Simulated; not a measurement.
Geometry relaxation of GeSiH5O2F3

- system: GeSiH5O2F3
- method: RKS PBE/def2-SVP

The input holds or restrains some coordinates. It belongs to a series of runs on one base structure; here: pulled along the bonds that form and break, towards end A. Figures and captions count atoms from 1; the log counts them from 0 in places.

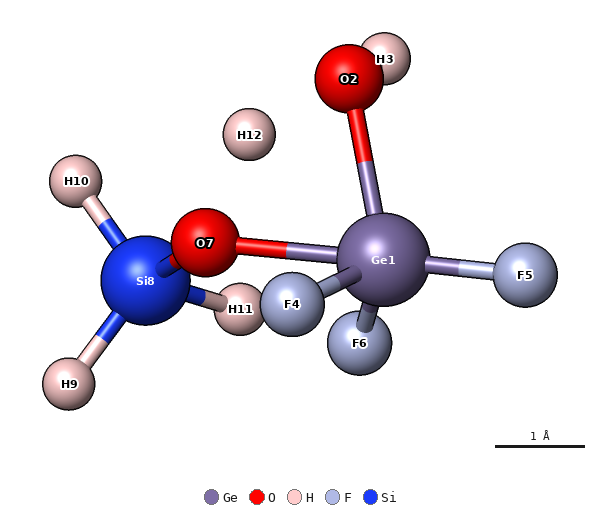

**Figure 1.** The input geometry (ball-and-stick view, seen at a tilt; atoms are numbered from 1 in the order of the input). Sticks mark near contacts. Bond lengths as drawn: F–Ge 1.68 Å, Ge–O 2.07 to 2.12 Å, H–O 1.01 Å, H–Si 1.46 Å and O–Si 1.68 Å.

Results in brief:

```tsv
quantity	value
outcome	converged under the restraints of the input
total energy	−76682.2765 eV
mean-field energy	−76682.2765 eV
largest force (length of the vector) at the end, held atoms and coordinates included	0.650 eV/Å
hardware	4 threads of Arm Neoverse V1, 24 GiB of memory available, shared host
wall time	46 s (CPU time 2.9 min)
peak memory	0.22 GiB
```

Input:
```yaml
crystal:
  periodic: [false, false, false]
  atoms:
    - { symbol: Ge, position_ang: [0.0, 0.0, 0.0] }
    - { symbol: O, position_ang: [0.0, 0.0, 2.12] }
    - { symbol: H, position_ang: [-0.9095, -0.2814, 2.4571] }
    - { symbol: F, position_ang: [1.5842, 0.0, -0.5594] }
    - { symbol: F, position_ang: [-0.7913, 1.3709, -0.5594] }
    - { symbol: F, position_ang: [-0.7913, -1.3709, -0.5594] }
    - { symbol: O, position_ang: [1.0804, -1.6406, 0.6527] }
    - { symbol: Si, position_ang: [0.5103, -3.2207, 0.6807] }
    - { symbol: H, position_ang: [1.2225, -4.0135, -0.3172] }
    - { symbol: H, position_ang: [0.7305, -3.7948, 2.0049] }
    - { symbol: H, position_ang: [-0.9181, -3.2289, 0.3788] }
    - { symbol: H, position_ang: [0.6833, -1.0376, 1.7535] }
basis:
  gaussian: { orbitals: def2-SVP }
hamiltonian:
  xc: pbe
relax:
  f_tol: 0.15
  max_steps: 25
  restrain:
    - { distance: [0, 6], at: 2.97, k: 30.0 }
    - { distance: [11, 1], at: 2.21, k: 30.0 }
    - { distance: [0, 1], at: 1.77, k: 30.0 }
    - { distance: [11, 6], at: 1.01, k: 30.0 }
```

Run as:
```bash
dft run input.yaml --threads 4 --pin off --max-ram 5120MiB --backend cpu --events-out ev --progress --plain --runs-dir out
```

What the program printed:
```
The last accepted step is kept in [file] (removed where the run ends without a failure and the disk answers)
Engine: dft, aarch64-unknown-linux-gnu
Functional definition: PBE
  parameter kappa = 0.804
  parameter beta = 0.06672455060314922
  exchange = pbe_x(kappa = kappa, mu = beta*pi^2/3)
  correlation = pbe_c(beta = beta)
1567 factors; their error is unknown
mean field evaluation 1: about -76666.5821 eV, gradient 8.8e1 eV
mean field evaluation 2: about -76577.1309 eV, gradient 2.0e2 eV
mean field evaluation 4: about -76679.2671 eV, gradient 1.3e1 eV
mean field evaluation 8: about -76679.6435 eV, gradient 4.5e-1 eV
mean field evaluation 16: about -76679.5423 eV, gradient 1.2e-3 eV
mean field -76679.54232720 eV, -2817.9212052639 hartree, gradient 3.3e-5 eV, S^2 0.000000; 0 other end points of the search recorded, 0 dependent functions left out
the calculation of the forces begins
reference -76679.54236637 eV, -2817.9212067036 hartree; 47, 47 occupied and 98, 98 virtual orbitals, 1567 factors
relax step   1: F+E_penalty+E_count = -76679.54232720 eV  Δ(F+E_penalty+E_count) = +0.000e0 eV  max|allowed force component| = 4.378e0 eV/Å  E_restraint = 27.94635610 eV  max|allowed force component, restraints' pulls added| = 2.662e1 eV/Å  Δτ_max = 0.0000 Å  (32 SCF iters, accepted)
  distance Ge 0 - O 6 = 2.0700 Å
  distance H 11 - O 1 = 1.2953 Å
  distance Ge 0 - O 1 = 2.1200 Å
  distance H 11 - O 6 = 1.3165 Å
these checks for a lower state are left out or cut short: starts, cluster_reference, orbital_swaps, neighbouring_geometries, increment
1567 factors; their error is unknown
mean field -76680.43139832 eV, -2817.9538780249 hartree, gradient 2.2e-5 eV, S^2 0.000000; 0 other end points of the search recorded, 0 dependent functions left out
[... from here on the field's lines of each further geometry are left out, up to the last ...]
relax step   2: F+E_penalty+E_count = -76680.43139832 eV  Δ(F+E_penalty+E_count) = -8.891e-1 eV  max|allowed force component| = 3.605e0 eV/Å  E_restraint = 13.05651653 eV  max|allowed force component, restraints' pulls added| = 1.861e1 eV/Å  Δτ_max = 0.1954 Å  (37 SCF iters, accepted)
relax step   3: F+E_penalty+E_count = -76680.86876660 eV  Δ(F+E_penalty+E_count) = -4.374e-1 eV  max|allowed force component| = 4.595e0 eV/Å  E_restraint = 4.16995259 eV  max|allowed force component, restraints' pulls added| = 7.708e0 eV/Å  Δτ_max = 0.1947 Å  (36 SCF iters, accepted)
relax step   4: F+E_penalty+E_count = -76681.27728963 eV  Δ(F+E_penalty+E_count) = -4.085e-1 eV  max|allowed force component| = 3.546e0 eV/Å  E_restraint = 0.29785995 eV  max|allowed force component, restraints' pulls added| = 2.798e0 eV/Å  Δτ_max = 0.1954 Å  (36 SCF iters, accepted)
relax step   5: F+E_penalty+E_count = -76681.87630220 eV  Δ(F+E_penalty+E_count) = -5.990e-1 eV  max|allowed force component| = 1.571e0 eV/Å  E_restraint = 0.01329636 eV  max|allowed force component, restraints' pulls added| = 1.044e0 eV/Å  Δτ_max = 0.1989 Å  (31 SCF iters, accepted)
relax step   6: F+E_penalty+E_count = -76682.11593329 eV  Δ(F+E_penalty+E_count) = -2.396e-1 eV  max|allowed force component| = 9.510e-1 eV/Å  E_restraint = 0.00272441 eV  max|allowed force component, restraints' pulls added| = 8.554e-1 eV/Å  Δτ_max = 0.1903 Å  (30 SCF iters, accepted)
relax step   7: F+E_penalty+E_count = -76682.19096501 eV  Δ(F+E_penalty+E_count) = -7.503e-2 eV  max|allowed force component| = 5.396e-1 eV/Å  E_restraint = 0.00551993 eV  max|allowed force component, restraints' pulls added| = 1.933e-1 eV/Å  Δτ_max = 0.1999 Å  (30 SCF iters, accepted)
relax step   8: F+E_penalty+E_count = -76682.20383799 eV  Δ(F+E_penalty+E_count) = -1.287e-2 eV  max|allowed force component| = 4.870e-1 eV/Å  E_restraint = 0.00714399 eV  max|allowed force component, restraints' pulls added| = 2.024e-1 eV/Å  Δτ_max = 0.0985 Å  (29 SCF iters, accepted)
relax step   9: F+E_penalty+E_count = -76682.21705023 eV  Δ(F+E_penalty+E_count) = -1.321e-2 eV  max|allowed force component| = 4.688e-1 eV/Å  E_restraint = 0.00630501 eV  max|allowed force component, restraints' pulls added| = 9.033e-2 eV/Å  Δτ_max = 0.1558 Å  (29 SCF iters, accepted)
relax step  10: F+E_penalty+E_count = -76682.20836587 eV  Δ(F+E_penalty+E_count) = +8.684e-3 eV  max|allowed force component| = 1.237e0 eV/Å  E_restraint = 0.00536170 eV  max|allowed force component, restraints' pulls added| = 1.270e0 eV/Å  Δτ_max = 0.1712 Å  (30 SCF iters, rejected (line search))
relax step  11: F+E_penalty+E_count = -76682.22477976 eV  Δ(F+E_penalty+E_count) = -7.730e-3 eV  max|allowed force component| = 5.035e-1 eV/Å  E_restraint = 0.00598060 eV  max|allowed force component, restraints' pulls added| = 9.734e-2 eV/Å  Δτ_max = 0.0816 Å  (30 SCF iters, accepted)
relax step  12: F+E_penalty+E_count = -76682.23128002 eV  Δ(F+E_penalty+E_count) = -6.500e-3 eV  max|allowed force component| = 5.247e-1 eV/Å  E_restraint = 0.00566092 eV  max|allowed force component, restraints' pulls added| = 3.685e-1 eV/Å  Δτ_max = 0.0954 Å  (30 SCF iters, accepted)
relax step  13: F+E_penalty+E_count = -76682.23192543 eV  Δ(F+E_penalty+E_count) = -6.454e-4 eV  max|allowed force component| = 8.391e-1 eV/Å  E_restraint = 0.00503421 eV  max|allowed force component, restraints' pulls added| = 8.531e-1 eV/Å  Δτ_max = 0.1293 Å  (29 SCF iters, accepted)
relax step  14: F+E_penalty+E_count = -76682.24443640 eV  Δ(F+E_penalty+E_count) = -1.251e-2 eV  max|allowed force component| = 5.005e-1 eV/Å  E_restraint = 0.00630138 eV  max|allowed force component, restraints' pulls added| = 4.067e-1 eV/Å  Δτ_max = 0.0570 Å  (30 SCF iters, accepted)
relax step  15: F+E_penalty+E_count = -76682.25362198 eV  Δ(F+E_penalty+E_count) = -9.186e-3 eV  max|allowed force component| = 4.910e-1 eV/Å  E_restraint = 0.00661763 eV  max|allowed force component, restraints' pulls added| = 7.187e-2 eV/Å  Δτ_max = 0.0898 Å  (30 SCF iters, accepted)
relax step  16: F+E_penalty+E_count = -76682.25145134 eV  Δ(F+E_penalty+E_count) = +2.171e-3 eV  max|allowed force component| = 9.983e-1 eV/Å  E_restraint = 0.00646540 eV  max|allowed force component, restraints' pulls added| = 9.983e-1 eV/Å  Δτ_max = 0.1941 Å  (30 SCF iters, rejected (line search))
relax step  17: F+E_penalty+E_count = -76682.26067552 eV  Δ(F+E_penalty+E_count) = -7.054e-3 eV  max|allowed force component| = 4.994e-1 eV/Å  E_restraint = 0.00679328 eV  max|allowed force component, restraints' pulls added| = 3.111e-1 eV/Å  Δτ_max = 0.0947 Å  (29 SCF iters, accepted)
relax step  18: F+E_penalty+E_count = -76682.26715149 eV  Δ(F+E_penalty+E_count) = -6.476e-3 eV  max|allowed force component| = 5.110e-1 eV/Å  E_restraint = 0.00655959 eV  max|allowed force component, restraints' pulls added| = 1.918e-1 eV/Å  Δτ_max = 0.1000 Å  (30 SCF iters, accepted)
the calculation of the forces begins
reference -76682.27648492 eV, -2818.0216837069 hartree; 47, 47 occupied and 98, 98 virtual orbitals, 1567 factors
relax step  19: F+E_penalty+E_count = -76682.27644325 eV  Δ(F+E_penalty+E_count) = -9.292e-3 eV  max|allowed force component| = 5.318e-1 eV/Å  E_restraint = 0.00696669 eV  max|allowed force component, restraints' pulls added| = 9.057e-2 eV/Å  Δτ_max = 0.1500 Å  (30 SCF iters, accepted)
  distance Ge 0 - O 6 = 2.9616 Å
  distance H 11 - O 1 = 2.2095 Å
  distance Ge 0 - O 1 = 1.7707 Å
  distance H 11 - O 6 = 0.9902 Å
1567 factors; their error is unknown
mean field evaluation 160: about -76682.3759 eV, gradient 3.9e-1 eV
```

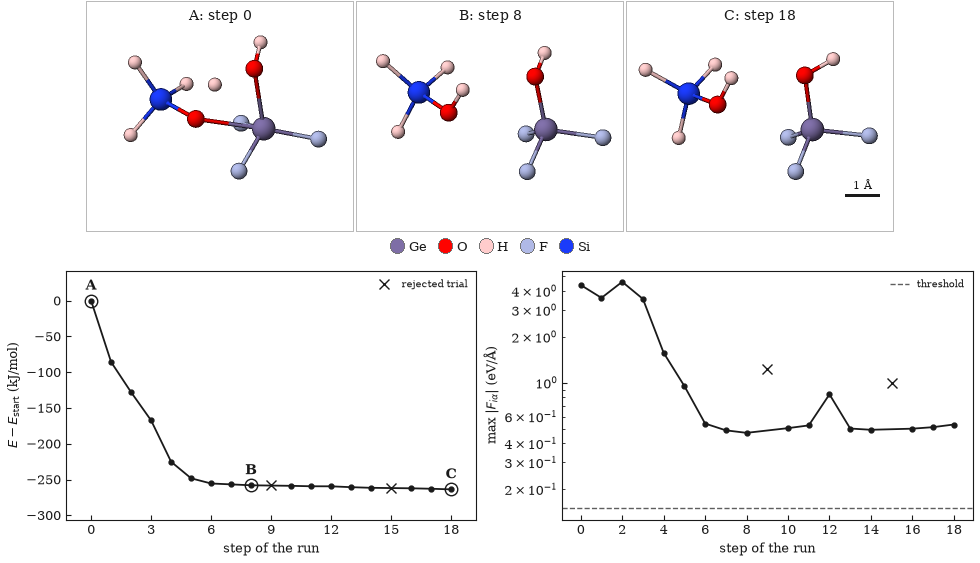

**Figure 2.** Frames of the restrained relaxation (ball-and-stick view, seen at a tilt) above the curves, on which the letters mark them (the first geometry is step 0 here and step 1 in the log).

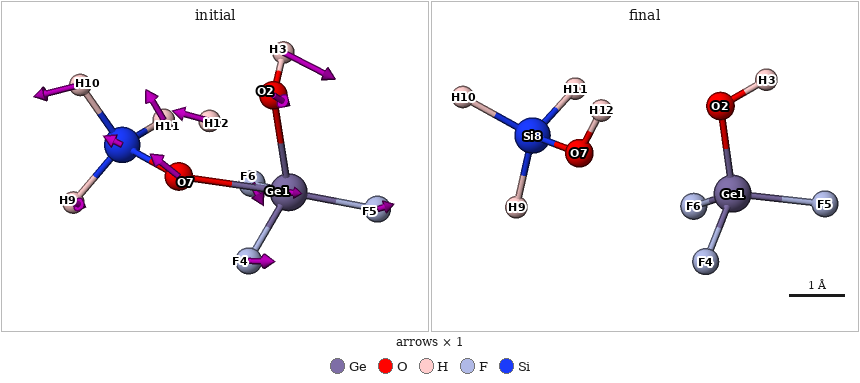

**Figure 3.** Before (left) and after (right) the restrained relaxation, at one scale (ball-and-stick view, seen at a tilt). The pink arrows give the displacements, at true length. The atom that moves furthest after the best rigid fit is H3 (1.12 Å). By element the largest moves are H 1.12 Å, O 0.72 Å, F 0.59 Å, Si 0.41 Å, Ge 0.27 Å. Among the contacts that change: Ge1–O7 2.070 → 2.962 Å, Ge1–O2 2.120 → 1.771 Å, O7–H12 1.316 → 0.990 Å, Ge1–F5 1.679 → 1.738 Å. New bonds form: O7–H12 (1.32 → 0.99 Å). Bonds break: Ge1–O7 (2.07 → 2.96 Å). Among the angles that change: O2–Ge1–F6 109.5° → 114.6°, F5–Ge1–F6 109.5° → 105.0°, O2–Ge1–F4 109.4° → 113.3°. The energy falls by 263.8 kJ/mol in 18 geometry steps. The largest force component goes from 4.4 to 0.53 eV/Å. The line search rejected the trial steps at points 9, 15 (counted from 0) and went back. (Atoms are counted from 1 in the order of the input.)

```
mean field -76682.27644325 eV, -2818.0216821757 hartree, gradient 4.2e-6 eV, S^2 0.000000; 1 other end points of the search recorded, 0 dependent functions left out
the calculation of the forces begins
reference -76682.27648492 eV, -2818.0216837069 hartree; 47, 47 occupied and 98, 98 virtual orbitals, 1567 factors
Total energy: -76682.27648492 eV, -2818.0216837069 hartree
Atom 0 at    -0.104970     0.244320    -0.033314 Å, force     0.069210    -0.171211     0.127779 eV/Å
Atom 1 at    -0.313647     0.123388     1.720888 Å, force    -0.068464     0.014317     0.019513 eV/Å
Atom 2 at    -1.026675     0.733124     2.005683 Å, force     0.090569    -0.034888    -0.049822 eV/Å
Atom 3 at     1.514807     0.588950    -0.504083 Å, force     0.007858     0.015930    -0.012084 eV/Å
Atom 4 at    -1.087800     1.581073    -0.551038 Å, force     0.021108    -0.007811     0.012813 eV/Å
Atom 5 at    -0.695040    -1.119296    -0.924115 Å, force     0.021251    -0.017484     0.022873 eV/Å
Atom 6 at     1.295528    -2.064345     1.183134 Å, force    -0.293777     0.431772     0.386170 eV/Å
Atom 7 at     0.600548    -3.578439     0.860482 Å, force    -0.025063     0.032798     0.040006 eV/Å
Atom 8 at     0.978331    -3.920345    -0.546104 Å, force     0.007915     0.007279     0.002365 eV/Å
Atom 9 at     1.145377    -4.624779     1.798501 Å, force     0.009589     0.002058    -0.005788 eV/Å
Atom 10 at    -0.897081    -3.547293     1.020820 Å, force     0.006249    -0.013044    -0.011992 eV/Å
Atom 11 at     0.991623    -1.633859     2.021444 Å, force     0.153557    -0.259718    -0.531833 eV/Å
Dipole moment:    -0.313393     0.048820     0.551828 e Å
```

Trajectory as extended XYZ (Å, eV, eV/Å), 9 of the 19 frames kept, from step=1 to step=19:
```
12
Properties=species:S:1:pos:R:3:forces:R:3 step=1 energy=-76679.54233
Ge    0.0000    0.0000    0.0000    1.9021  -1.8443   3.0893
O     0.0000    0.0000    2.1200   -0.9000  -0.3572  -1.5170
H    -0.9095   -0.2814    2.4571    1.0807   0.3238  -0.4763
F     1.5842    0.0000   -0.5594    1.8881   3.0798  -2.1946
F    -0.7913    1.3709   -0.5594   -0.8894   1.3707  -0.2465
F    -0.7913   -1.3709   -0.5594   -3.2898  -0.1969  -2.2633
O     1.0804   -1.6406    0.6527   -0.1305  -0.6109   4.3780
Si    0.5103   -3.2207    0.6807    0.1259   0.0779  -0.0979
H     1.2225   -4.0135   -0.3172    0.4155  -0.4289  -0.5431
H     0.7305   -3.7948    2.0049    0.1967  -0.4023   0.8341
H    -0.9181   -3.2289    0.3788   -0.7587  -0.5820   0.1719
H     0.6833   -1.0376    1.7535    0.3593  -0.4298  -1.1346
12
Properties=species:S:1:pos:R:3:forces:R:3 step=3 energy=-76680.86877
Ge   -0.1058    0.1664    0.0778    3.1854  -4.5949   2.5026
O    -0.1581    0.2283    1.9862   -0.5330  -0.5060  -1.3596
H    -0.9088   -0.2686    2.4412    0.6943   0.6665  -1.0250
F     1.5479    0.0540   -0.5606   -1.2150   1.4205   0.1168
F    -0.8419    1.4543   -0.5901   -1.7853   3.0719  -1.4207
F    -0.8178   -1.3201   -0.5697   -0.5979   1.3735  -0.2095
O     1.2680   -1.8465    0.8651    0.1682   2.1162   1.2067
Si    0.5004   -3.2765    0.6890   -0.2631  -1.5136   0.1552
H     1.2312   -4.0259   -0.3319    0.2666  -0.3860  -0.5122
H     0.7297   -3.8173    2.0260   -0.1434  -0.9346   0.7709
H    -0.9349   -3.2387    0.3822   -0.5443  -0.2939   0.0961
H     0.8909   -1.3270    1.6371    0.7677  -0.4199  -0.3214
12
Properties=species:S:1:pos:R:3:forces:R:3 step=5 energy=-76681.87630
Ge   -0.1695    0.2828    0.0545    1.1083  -1.5709  -0.2643
O    -0.2114    0.3105    1.8231    0.0241  -0.1290   0.2548
H    -0.8988   -0.2255    2.2805    0.0802   0.2416  -0.4964
F     1.4612    0.2855   -0.5694   -0.6802   0.4435   0.2929
F    -0.9456    1.6392   -0.6174   -0.4364   0.6657  -0.2295
F    -0.9183   -1.1573   -0.6182   -0.0761   0.6796   0.1416
O     1.4504   -1.9946    0.9904   -0.7116   0.6770   0.3514
Si    0.5426   -3.4068    0.7642    0.3392  -0.2439   0.3039
H     1.2285   -4.1159   -0.3532    0.0365  -0.1585  -0.0129
H     0.6665   -4.0752    2.1027   -0.1164  -0.4417  -0.0096
H    -0.9183   -3.2967    0.4382   -0.0076   0.0980   0.0872
H     1.1136   -1.4634    1.7569    0.4400  -0.2614  -0.4192
12
Properties=species:S:1:pos:R:3:forces:R:3 step=8 energy=-76682.20384
Ge   -0.1143    0.3699   -0.0260    0.1202  -0.0863   0.0569
O    -0.1949    0.2147    1.7369   -0.0699  -0.0915   0.0699
H    -1.0709   -0.1362    2.0013    0.0586   0.0866  -0.0315
F     1.5144    0.6271   -0.5206   -0.0548  -0.0461   0.0001
F    -0.9694    1.7927   -0.5176   -0.0571   0.0286  -0.0258
F    -0.9155   -0.9254   -0.8576    0.0754   0.0159   0.0062
O     1.3181   -2.0371    0.9546   -0.1133   0.3220   0.4133
Si    0.5707   -3.5544    0.8955    0.0354  -0.0612  -0.0105
H     1.0952   -4.2238   -0.3389   -0.0333   0.0243   0.0304
H     0.9277   -4.3717    2.1159   -0.0266   0.0332  -0.0571
H    -0.9331   -3.4477    0.8207    0.0343  -0.0030   0.0351
H     1.1728   -1.5256    1.7881    0.0310  -0.2225  -0.4870
12
Properties=species:S:1:pos:R:3:forces:R:3 step=10 energy=-76682.20837 accepted=F
Ge   -0.0850    0.3510   -0.0140   -0.0142  -0.1520  -0.0880
O    -0.2401    0.1714    1.7415   -1.1859  -0.0196   0.3087
H    -1.2170    0.1538    1.9874    1.2375   0.0485  -0.2853
F     1.5491    0.6544   -0.4520    0.0279  -0.0036   0.0274
F    -0.9961    1.7282   -0.5510    0.0078  -0.0427   0.0702
F    -0.7723   -0.9721   -0.9006    0.0214   0.0151  -0.0112
O     1.3309   -2.0637    0.9715   -0.1348   0.4997   0.4944
Si    0.5833   -3.5793    0.8898   -0.0823  -0.0021   0.0148
H     0.9583   -4.1685   -0.4376   -0.0120   0.0472   0.0575
H     1.0684   -4.4686    2.0062    0.0146  -0.0203  -0.0227
H    -0.9194   -3.4770    1.0144    0.0552  -0.0044  -0.0229
H     1.1409   -1.5471    1.7967    0.0646  -0.3658  -0.5431
12
Properties=species:S:1:pos:R:3:forces:R:3 step=12 energy=-76682.23128
Ge   -0.0865    0.3366   -0.0232    0.0263  -0.1038  -0.0250
O    -0.2295    0.1910    1.7361   -0.3199  -0.0760   0.0936
H    -1.1800    0.1428    1.9926    0.3465   0.0580  -0.0778
F     1.5467    0.6511   -0.4584   -0.0032  -0.0045   0.0046
F    -1.0158    1.7035   -0.5560    0.0176  -0.0615   0.0301
F    -0.7591   -1.0002   -0.9024    0.0269   0.0366   0.0149
O     1.3365   -2.0558    1.0011   -0.1993   0.4268   0.4917
Si    0.5752   -3.5647    0.8914    0.0122  -0.0472  -0.0184
H     0.9537   -4.1286   -0.4449   -0.0185   0.0374   0.0360
H     1.0605   -4.4892    1.9827   -0.0240   0.0306  -0.0320
H    -0.9263   -3.4552    1.0069    0.0412   0.0016   0.0071
H     1.1256   -1.5488    1.8264    0.0941  -0.2979  -0.5247
12
Properties=species:S:1:pos:R:3:forces:R:3 step=15 energy=-76682.25362
Ge   -0.0842    0.2842   -0.0270    0.0200  -0.1201   0.0687
O    -0.2438    0.1711    1.7325    0.0129  -0.0918   0.0062
H    -1.1530    0.4146    1.9988    0.0269   0.0460   0.0045
F     1.5371    0.6341   -0.4796    0.0073  -0.0098  -0.0172
F    -1.0688    1.6165   -0.5490    0.0131  -0.0288  -0.0048
F    -0.7087   -1.0763   -0.9041    0.0409   0.0214   0.0077
O     1.3414   -2.0631    1.0872   -0.2305   0.4605   0.4343
Si    0.5843   -3.5635    0.8744   -0.0318  -0.0378  -0.0141
H     0.9520   -4.0279   -0.5010   -0.0049   0.0196   0.0180
H     1.0813   -4.5623    1.8902   -0.0124   0.0200  -0.0151
H    -0.9139   -3.4567    1.0153    0.0311  -0.0205   0.0028
H     1.0773   -1.5882    1.9148    0.1274  -0.2586  -0.4910
12
Properties=species:S:1:pos:R:3:forces:R:3 step=17 energy=-76682.26068
Ge   -0.0890    0.2745   -0.0261    0.0717  -0.1729   0.0589
O    -0.2597    0.1411    1.7310   -0.2760   0.0531   0.0745
H    -1.1335    0.5073    1.9998    0.2958  -0.0694  -0.0645
F     1.5288    0.6360   -0.4856    0.0060   0.0075  -0.0077
F    -1.0866    1.6017   -0.5365    0.0076  -0.0164   0.0084
F    -0.6855   -1.0864   -0.9198    0.0165   0.0096   0.0038
O     1.3378   -2.0661    1.0989   -0.2407   0.4566   0.4368
Si    0.5848   -3.5675    0.8710   -0.0152   0.0035  -0.0040
H     0.9550   -4.0119   -0.5086    0.0047  -0.0008   0.0004
H     1.0834   -4.5696    1.8804    0.0056  -0.0049  -0.0074
H    -0.9119   -3.4725    1.0131   -0.0012  -0.0081   0.0003
H     1.0774   -1.6041    1.9348    0.1253  -0.2580  -0.4994
12
Properties=species:S:1:pos:R:3:forces:R:3 step=19 energy=-76682.27644
Ge   -0.1050    0.2443   -0.0333    0.0692  -0.1712   0.1278
O    -0.3136    0.1234    1.7209   -0.0685   0.0143   0.0195
H    -1.0267    0.7331    2.0057    0.0906  -0.0349  -0.0498
F     1.5148    0.5889   -0.5041    0.0079   0.0159  -0.0121
F    -1.0878    1.5811   -0.5510    0.0211  -0.0078   0.0128
F    -0.6950   -1.1193   -0.9241    0.0213  -0.0175   0.0229
O     1.2955   -2.0643    1.1831   -0.2938   0.4318   0.3862
Si    0.6005   -3.5784    0.8605   -0.0251   0.0328   0.0400
H     0.9783   -3.9203   -0.5461    0.0079   0.0073   0.0024
H     1.1454   -4.6248    1.7985    0.0096   0.0021  -0.0058
H    -0.8971   -3.5473    1.0208    0.0062  -0.0130  -0.0120
H     0.9916   -1.6339    2.0214    0.1536  -0.2597  -0.5318
```
